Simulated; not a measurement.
# Atoms in HgTe

HgTe, hexagonal, space group P6₃/mmc (No. 194); a = 4.284 Å and c = 7.417 Å. The picture shows the structure after relaxing cell and atoms with PBE.

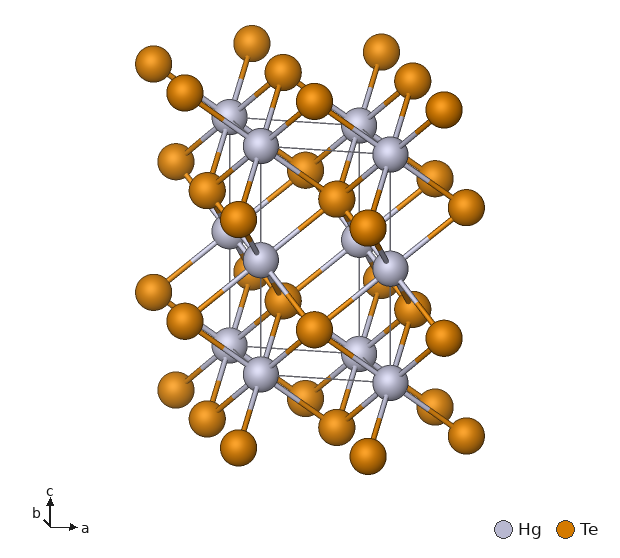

The frame is the conventional cell. Atoms beyond the cell are drawn where they complete the neighbours of those inside.

**By how many Te atoms is Hg surrounded, and in which shape?** Six Te, at the corners of an octahedron, 3.09 Å away.

**And seen from Te: to which atoms is it bound?** To six Hg.

**Which formula do these two numbers give?** Each Hg has 6 bonds to Te and each Te has 6 to Hg, so there is 6/6 = 1 Te for each Hg: HgTe.

The structure was constructed for the calculation and doesn't come from an experiment.

Cost of the run (cell relaxation, PBE, HgTe, 4 atoms, k-mesh 12×12×6, cutoff 420 eV): 45 s of wall time on 2 threads of Arm Neoverse V2, shared host.
